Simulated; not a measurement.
Run report: Al$_{4}$P$_{4}$F, geometry relaxation (part 1 of 3)

System: Al$_{4}$P$_{4}$F (slab, 9 atoms in the cell).
Method: DFT PBE+D3(BJ), scalar-relativistic, plane waves, PAW, PAW set soft_1, spin-polarised.

The input holds or restrains some coordinates. Forces given for the steps count only the free coordinates. Figures and captions count atoms from 1; the log counts them from 0 in places.

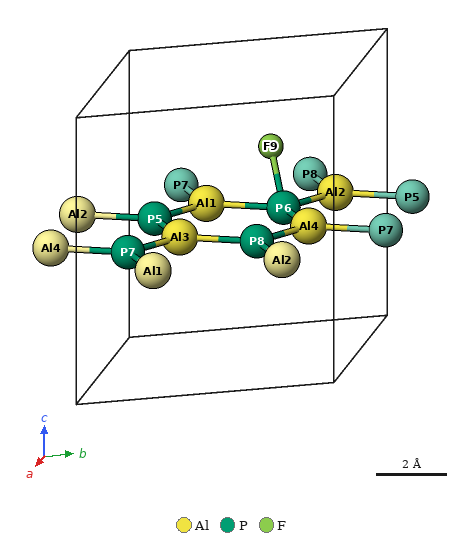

The starting structure (ball-and-stick view of the cell of the calculation, with the vacuum cut short, seen slightly off an axis; neighbours outside the cell are drawn fainter; atoms are numbered from 1 in the order of the input). An atom can appear more than once, as a periodic image.

### Input file
```yaml
crystal:
  lattice:
    - [7.8526112915, -1.0e-10, 0.0]
    - [-3.9263056457, 6.8005608646, 0.0]
    - [0.0, 0.0, 15.5087508995]
  atoms:
    - { symbol: Al, position: [0.1666666667, 0.3333333333, 0.2584831574] }
    - { symbol: Al, position: [0.1666666667, 0.8333333333, 0.2584831574] }
    - { symbol: Al, position: [0.6666666667, 0.3333333333, 0.2584831574] }
    - { symbol: Al, position: [0.6666666667, 0.8333333333, 0.2584831574] }
    - { symbol: P, position: [0.3333333333, 0.1666666667, 0.2579189018] }
    - { symbol: P, position: [0.3333333333, 0.6666666667, 0.2579189018] }
    - { symbol: P, position: [0.8333333333, 0.1666666667, 0.2579189018] }
    - { symbol: P, position: [0.8333333333, 0.6666666667, 0.2579189018] }
    - { symbol: F, position: [0.1666666667, 0.5833333333, 0.3576939132], spin: 1.0 }
basis:
  ecutwfc: 420
kpoints:
  mp_grid: { grid: [6, 6, 1] }
hamiltonian:
  xc: pbe
  pseudopotentials: { kind: paw, paw: { folder: soft_1 } }
  dispersion: d3bj
scf:
  occupations: { method: gaussian, width: 0.05 }
output:
  forces: true
  eigenvalues: true
  populations: true
magnetization:
  spin_polarized: true
relax:
  adjacent_minimum: "off"
  f_tol: 0.025
  max_steps: 16
  constraints: [{ sites: [0, 1, 2, 3, 4, 5, 6, 7] }, { sites: [8], fix: xy }]
efield:
  axis: 3
  dipole_correction: true
  ramp_width: 0.04
```

Machine: 1 thread of Arm Neoverse N1, 98 GiB of memory available, shared host.

Launched with:
```bash
dft run input.yaml --threads 1 --pin off --max-ram 3072MiB --backend cpu --events-out ev --progress --plain --runs-dir out
```

### The program's output
```
Engine: dft, aarch64-unknown-linux-gnu
Pseudopotentials: kind: paw
Pseudopotential: Al, paw, valence charge 3, recommended cutoff 420 eV (normal), [file]
Pseudopotential: P, paw, valence charge 5, recommended cutoff 420 eV (normal), [file]
Pseudopotential: F, paw, valence charge 7, recommended cutoff 420 eV (normal), [file]
Functional definition: PBE
  parameter kappa = 0.804
  parameter beta = 0.06672455060314922
  exchange = pbe_x(kappa = kappa, mu = beta*pi^2/3)
  correlation = pbe_c(beta = beta)
Crystal: 9 atoms, lattice volume = 828.201 Å³
Basis set: ecut = 420 eV, 16149 PW (Γ), exchange–correlation on 108×108×216 points (8 copies of the dense FFT grid, shifted against one another)
Bands: 29, of which v1, the nominal top of the filled ones, is band 20 counted from 1 (19 counted from 0)
Symmetry: 2 space group operations
k-points: 13 of 36 (time reversal used)
Non-local potential: Al, projectors of the file, l = 0: 2, l = 1: 2, l = 2: 1
Non-local potential: P, projectors of the file, l = 0: 2, l = 1: 2, l = 2: 1
Non-local potential: F, projectors of the file, l = 0: 2, l = 1: 2, l = 2: 1
PAW form: soft (Blöchl's): semilocal exchange-correlation on the pseudo side does not see the compensation charge
PAW one-centre angular grid: Al, 110 points (default); XC on 64 Gauss nodes
PAW one-centre angular grid: P, 110 points (default); XC on 64 Gauss nodes
PAW one-centre angular grid: F, 110 points (default); XC on 64 Gauss nodes
Initial density: superposition of atomic densities (neutral atoms: chi_scale 0, normalization atom)
Starting moments: Σ|m| = 1 μB on 1 of 9 sites
Initial wavefunctions: pseudopotential atomic-orbital guess
Functional: x = pbe(κ = 0.804, μ = 0.2195149727645171), c = pbe(β = 0.06672455060314922)
SCF iter   1: F=—  HF=-5984.181503 eV  |F-HF|=—  |Δ(HF+E_count)|=         —  Δρ=2.16e-2 (↑1.26e-2 ↓2.16e-2)  dr2=9.91e0  dr2_m=8.33e-1  M=0.821 μB ∫|m|=0.864 μB  β_m=0.30  ethr=3.10e-3  p=-0.000 e·Å  D=-8.92e-8 V/Å  ΔV_dip=0.00 eV  dr2_dipole=3.58e-2  V_vac-E_F(+/−)=6.25/6.25 eV  ⟨swp⟩=13.7  Hψ=5860  notcnv=0
efield: sawtooth ramp at fractional position 0.7878 (placed from the atoms, in the widest stretch of the axis that holds none; the zero of the levels goes with the place), width 0.0400; the density the first Hamiltonian is built on has a dipole p = -0.000 e·Å; the dipole correction subtracts the counter field D = -8.92e-8 V/Å, which shifts the + side's vacuum level by +0.00 eV against the − side's; the planar-averaged density in the ramp window peaks in size at 9.3e-8 e/Å³
preconditioner: auto → LDOS  [metal: Δε(μ)=0.012 eV  Ē_g=8.646 eV  σ=0.050 eV  W_gap=0.13  n_scr=56 (ndim 8)  ℏωp=7.8 eV  f_vac=0.636  D(μ)=4.44/eV (n_scr^D=10)]
spin=Collinear: LDOS preconditioning applied to the charge; magnetization (m = ρ↑ − ρ↓) channel mixes plain (no charge-response kernel on spin).
SCF iter   2: F=—  HF=-5982.449446 eV  |F-HF|=—  |Δ(HF+E_count)|=    1.73e0  Δρ=1.48e-2 (↑8.13e-3 ↓1.48e-2)  dr2=3.89e0  dr2_m=4.21e-1  M=0.957 μB ∫|m|=0.992 μB  β_m=0.30  ethr=3.10e-3  p=-0.029 e·Å  D=-6.41e-3 V/Å  ΔV_dip=0.10 eV  dr2_dipole=2.32e-2  V_vac-E_F(+/−)=5.78/5.68 eV  ⟨swp⟩=2.9  Hψ=1649  notcnv=0  defer=68  κ⁻¹=1.0e0(r=1)
preconditioner: auto → Resta (q_TF=auto, 1.640 Å⁻¹)  ε∞=1.9  [insulator: Δε(μ)=0.063 eV  Ē_g=8.381 eV  σ=0.050 eV  W_gap=0.53  n_scr=56 (ndim 8)  ℏωp=7.8 eV  f_vac=0.643  D(μ)=1.59/eV (n_scr^D=2)  ε∞_Penn≈1.9  vacuum switching on, ρ_ref=5.1e-3 e/Å³]
spin=Collinear: Resta preconditioning applied to the charge; magnetization (m = ρ↑ − ρ↓) channel mixes plain (no charge-response kernel on spin).
SCF iter   3: F=—  HF=-5981.472376 eV  |F-HF|=—  |Δ(HF+E_count)|=   9.77e-1  Δρ=6.84e-3 (↑6.84e-3 ↓5.05e-3)  dr2=2.34e-1  dr2_m=1.91e-1  M=0.973 μB ∫|m|=1.009 μB  β_m=0.30  ethr=3.10e-3  p=-0.125 e·Å  D=-2.73e-2 V/Å  ΔV_dip=0.42 eV  dr2_dipole=6.16e-5  V_vac-E_F(+/−)=5.10/4.68 eV  ⟨swp⟩=3.3  Hψ=1555  notcnv=0  defer=68  κ⁻¹=4.6e-2(r=2)
SCF iter   4: F=—  HF=-5981.550821 eV  |F-HF|=—  |Δ(HF+E_count)|=   7.84e-2  Δρ=4.61e-3 (↑4.61e-3 ↓3.93e-3)  dr2=9.79e-2  dr2_m=1.08e-1  M=0.995 μB ∫|m|=1.034 μB  β_m=0.30  ethr=5.99e-4  p=-0.122 e·Å  D=-2.66e-2 V/Å  ΔV_dip=0.41 eV  dr2_dipole=3.03e-5  V_vac-E_F(+/−)=5.07/4.66 eV  ⟨swp⟩=2.1  Hψ=1130  notcnv=0  defer=74  κ⁻¹=6.7e-3(r=3)
SCF iter   5: F=—  HF=-5981.628652 eV  |F-HF|=—  |Δ(HF+E_count)|=   7.78e-2  Δρ=2.89e-3 (↑2.89e-3 ↓2.78e-3)  dr2=4.05e-3  dr2_m=6.00e-2  M=0.999 μB ∫|m|=1.042 μB  β_m=0.30  ethr=2.51e-4  p=-0.131 e·Å  D=-2.86e-2 V/Å  ΔV_dip=0.44 eV  dr2_dipole=1.98e-5  V_vac-E_F(+/−)=4.96/4.51 eV  ⟨swp⟩=2.8  Hψ=1331  notcnv=0  defer=74  κ⁻¹=2.0e-4(r=4)
SCF iter   6: F=—  HF=-5981.649178 eV  |F-HF|=—  |Δ(HF+E_count)|=   2.05e-2  Δρ=2.17e-3 (↑2.10e-3 ↓2.17e-3)  dr2=8.19e-4  dr2_m=3.44e-2  M=1.000 μB ∫|m|=1.046 μB  β_m=0.30  ethr=1.04e-5  p=-0.136 e·Å  D=-2.97e-2 V/Å  ΔV_dip=0.46 eV  dr2_dipole=1.75e-7  V_vac-E_F(+/−)=4.95/4.49 eV  ⟨swp⟩=2.0  Hψ=1254  notcnv=0  defer=74  κ⁻¹=4.7e-5(r=5)
SCF iter   7: F=—  HF=-5981.659691 eV  |F-HF|=—  |Δ(HF+E_count)|=   1.05e-2  Δρ=1.62e-3 (↑1.61e-3 ↓1.62e-3)  dr2=2.04e-4  dr2_m=1.98e-2  M=1.000 μB ∫|m|=1.049 μB  β_m=1.20  ethr=2.10e-6  p=-0.136 e·Å  D=-2.98e-2 V/Å  ΔV_dip=0.46 eV  dr2_dipole=1.90e-8  V_vac-E_F(+/−)=4.94/4.48 eV  ⟨swp⟩=2.5  Hψ=1219  notcnv=0  defer=74
Mixer restart at iter 7: flushing history
spin-set hold released at iteration 7 (site moments contracting): the magnetisation degrees of freedom join the quasi-Newton model from the next iteration; the mixer history was flushed
SCF iter   8: F=—  HF=-5981.669838 eV  |F-HF|=—  |Δ(HF+E_count)|=   1.01e-2  Δρ=1.81e-4 (↑1.56e-4 ↓1.81e-4)  dr2=4.09e-4  dr2_m=1.18e-4  M=1.000 μB ∫|m|=1.064 μB  β_m=0.30  ethr=5.23e-7  p=-0.137 e·Å  D=-2.98e-2 V/Å  ΔV_dip=0.46 eV  dr2_dipole=5.80e-6  V_vac-E_F(+/−)=4.93/4.47 eV  ⟨swp⟩=4.3  Hψ=2028  notcnv=0  defer=74
density mixer auto → msr1: gapped (density of states about μ 0.24 of a free-electron gas's, 56 screened modes)
SCF iter   9: F=—  HF=-5981.671478 eV  |F-HF|=—  |Δ(HF+E_count)|=   1.64e-3  Δρ=1.18e-4 (↑9.68e-5 ↓1.18e-4)  dr2=1.09e-4  dr2_m=5.66e-5  M=1.000 μB ∫|m|=1.063 μB  β_m=0.63  ethr=5.23e-7  p=-0.138 e·Å  D=-3.01e-2 V/Å  ΔV_dip=0.47 eV  dr2_dipole=3.56e-8  V_vac-E_F(+/−)=4.93/4.46 eV  ⟨swp⟩=2.2  Hψ=1239  notcnv=0  defer=73
SCF iter  10: F=—  HF=-5981.673348 eV  |F-HF|=—  |Δ(HF+E_count)|=   1.87e-3  Δρ=2.79e-4 (↑1.50e-4 ↓2.79e-4)  dr2=1.27e-3  dr2_m=4.53e-5  M=1.000 μB ∫|m|=1.062 μB  β_m=0.49  ethr=2.80e-7  p=-0.136 e·Å  D=-2.96e-2 V/Å  ΔV_dip=0.46 eV  dr2_dipole=3.70e-5  V_vac-E_F(+/−)=4.93/4.47 eV  ⟨swp⟩=2.6  Hψ=1353  notcnv=0  defer=73
SCF iter  11: F=—  HF=-5981.673387 eV  |F-HF|=—  |Δ(HF+E_count)|=   3.94e-5  Δρ=6.07e-5 (↑2.40e-5 ↓6.07e-5)  dr2=3.45e-5  dr2_m=8.50e-6  M=1.000 μB ∫|m|=1.062 μB  β_m=0.63  ethr=2.80e-7  p=-0.138 e·Å  D=-3.02e-2 V/Å  ΔV_dip=0.47 eV  dr2_dipole=8.67e-7  V_vac-E_F(+/−)=4.93/4.46 eV  ⟨swp⟩=2.5  Hψ=1390  notcnv=0  defer=73
iter 12 did not close the SCF: its close was put off for a magnetic moment that had not settled (scf_convergence_deferred on its scf_iter line)
SCF iter  12: F=-5981.673402 eV  HF=-5981.673402 eV  |F-HF|=2.58e-7  |Δ(HF+E_count)|=   1.49e-5  Δρ=1.74e-5 (↑9.96e-6 ↓1.74e-5)  dr2=2.14e-6  dr2_m=1.14e-6  M=1.000 μB ∫|m|=1.062 μB  β_m=0.65  ethr=4.01e-8  p=-0.139 e·Å  D=-3.03e-2 V/Å  ΔV_dip=0.47 eV  dr2_dipole=2.94e-8  V_vac-E_F(+/−)=4.93/4.46 eV  ⟨swp⟩=18.2  Hψ=5304  notcnv=0
SCF iter  13: F=-5981.673404 eV  HF=-5981.673404 eV  |F-HF|=8.11e-8  |Δ(HF+E_count)|=   1.38e-6  Δρ=2.93e-6 (↑2.80e-6 ↓2.93e-6)  dr2=3.81e-8  dr2_m=5.85e-8  M=1.000 μB ∫|m|=1.061 μB  ethr=5.50e-9  p=-0.139 e·Å  D=-3.03e-2 V/Å  ΔV_dip=0.47 eV  dr2_dipole=7.41e-10  V_vac-E_F(+/−)=4.93/4.46 eV  ⟨swp⟩=4.8  Hψ=3008  notcnv=0
SCF 1 converged in 13 iterations: F = -5981.673404 eV  dr2 = 3.81e-8
  greatest PAW one-centre occupation: 0.939 electrons in one spin orbital (limit 2), on the F atom at site 8 (counted from 0), in its partial waves of l = 0
relax step   1: F+E_penalty+E_count = -5981.67340368 eV  Δ(F+E_penalty+E_count) = +0.000e0 eV  max|allowed force component| = 5.918e-1 eV/Å  Δτ_max = 0.0000 Å  (13 SCF iters, dr2 threshold 1.56e-5 eV, accepted)
Initial density: handed on by an earlier stage of this run
Starting moments: Σ|m| = 1 μB on 1 of 9 sites; this step starts from the density that it was given
Initial wavefunctions: those handed on with the density
iter 1 solved again at ethr=8.50e-6 eV; its pass at ethr=3.10e-3 eV (dr2=3.32e-3 eV) is discarded
SCF iter   1: F=—  HF=-5981.686044 eV  |F-HF|=—  |Δ(HF+E_count)|=         —  Δρ=1.05e-3 (↑6.18e-4 ↓1.05e-3)  dr2=3.72e-3  dr2_m=4.38e-3  M=1.000 μB ∫|m|=1.063 μB  β_m=1.20  ethr=8.50e-6  p=-0.139 e·Å  D=-3.03e-2 V/Å  ΔV_dip=0.47 eV  dr2_dipole=2.46e-4  V_vac-E_F(+/−)=4.96/4.49 eV  ⟨swp⟩=2.6  Hψ=2527  notcnv=0  defer=74
efield: sawtooth ramp at fractional position 0.7878 (handed on by an earlier solve), width 0.0400; the density the first Hamiltonian is built on has a dipole p = -0.139 e·Å; the dipole correction subtracts the counter field D = -3.03e-2 V/Å, which shifts the + side's vacuum level by +0.47 eV against the − side's; the planar-averaged density in the ramp window peaks in size at 5.7e-7 e/Å³
preconditioner: auto → Resta (q_TF=auto, 1.640 Å⁻¹)  ε∞=2.0  [insulator: Δε(μ)=0.375 eV  Ē_g=7.935 eV  σ=0.050 eV  W_gap=1.00  n_scr=56 (ndim 8)  ℏωp=7.8 eV  f_vac=0.666  D(μ)=0.00/eV (n_scr^D=0)  ε∞_Penn≈2.0  vacuum switching on, ρ_ref=4.6e-3 e/Å³]
spin=Collinear: Resta preconditioning applied to the charge; magnetization (m = ρ↑ − ρ↓) channel mixes plain (no charge-response kernel on spin).
SCF iter   2: F=—  HF=-5981.687990 eV  |F-HF|=—  |Δ(HF+E_count)|=   1.95e-3  Δρ=3.25e-4 (↑3.25e-4 ↓2.44e-4)  dr2=9.48e-4  dr2_m=3.94e-5  M=1.000 μB ∫|m|=1.062 μB  β_m=1.20  ethr=8.50e-6  p=-0.147 e·Å  D=-3.21e-2 V/Å  ΔV_dip=0.50 eV  dr2_dipole=1.83e-5  V_vac-E_F(+/−)=4.98/4.48 eV  ⟨swp⟩=2.0  Hψ=1123  notcnv=0  defer=74  κ⁻¹=1.0e0(r=1)
density mixer auto → broyden: gapped, where msr1 would fit the directions that read negative (density of states about μ 0.25 of a free-electron gas's, 56 screened modes)
SCF iter   3: F=—  HF=-5981.687854 eV  |F-HF|=—  |Δ(HF+E_count)|=   1.37e-4  Δρ=1.88e-4 (↑1.75e-4 ↓1.88e-4)  dr2=3.91e-4  dr2_m=7.55e-7  M=1.000 μB ∫|m|=1.062 μB  β_m=1.20  ethr=2.43e-6  p=-0.149 e·Å  D=-3.26e-2 V/Å  ΔV_dip=0.51 eV  dr2_dipole=3.83e-6  V_vac-E_F(+/−)=4.98/4.48 eV  ⟨swp⟩=1.4  Hψ=801  notcnv=0  defer=74  κ⁻¹=2.5e-2(r=2)
iter 4 did not close the SCF: its close was put off for a magnetic moment that had not settled (scf_convergence_deferred on its scf_iter line)
SCF iter   4: F=-5981.687795 eV  HF=-5981.687788 eV  |F-HF|=7.55e-6  |Δ(HF+E_count)|=   6.61e-5  Δρ=4.64e-5 (↑4.64e-5 ↓3.87e-5)  dr2=2.08e-5  dr2_m=3.79e-7  M=1.000 μB ∫|m|=1.062 μB  β_m=1.20  ethr=5.61e-8  p=-0.152 e·Å  D=-3.33e-2 V/Å  ΔV_dip=0.52 eV  dr2_dipole=7.11e-8  V_vac-E_F(+/−)=4.99/4.48 eV  ⟨swp⟩=12.8  Hψ=4898  notcnv=0  κ⁻¹=2.6e-3(r=3)
SCF iter   5: F=-5981.687798 eV  HF=-5981.687795 eV  |F-HF|=3.00e-6  |Δ(HF+E_count)|=   7.28e-6  Δρ=2.14e-5 (↑1.91e-5 ↓2.14e-5)  dr2=4.79e-6  dr2_m=6.71e-8  M=1.000 μB ∫|m|=1.062 μB  ethr=5.33e-8  p=-0.152 e·Å  D=-3.33e-2 V/Å  ΔV_dip=0.52 eV  dr2_dipole=1.32e-8  V_vac-E_F(+/−)=4.99/4.48 eV  ⟨swp⟩=5.5  Hψ=2884  notcnv=0
SCF 2 converged in 5 iterations: F = -5981.687798 eV  dr2 = 4.79e-6
relax step   2: F+E_penalty+E_count = -5981.68779786 eV  Δ(F+E_penalty+E_count) = -1.439e-2 eV  max|allowed force component| = 4.188e-1 eV/Å  Δτ_max = 0.0285 Å  (5 SCF iters, dr2 threshold 2.19e-5 eV, accepted)
```
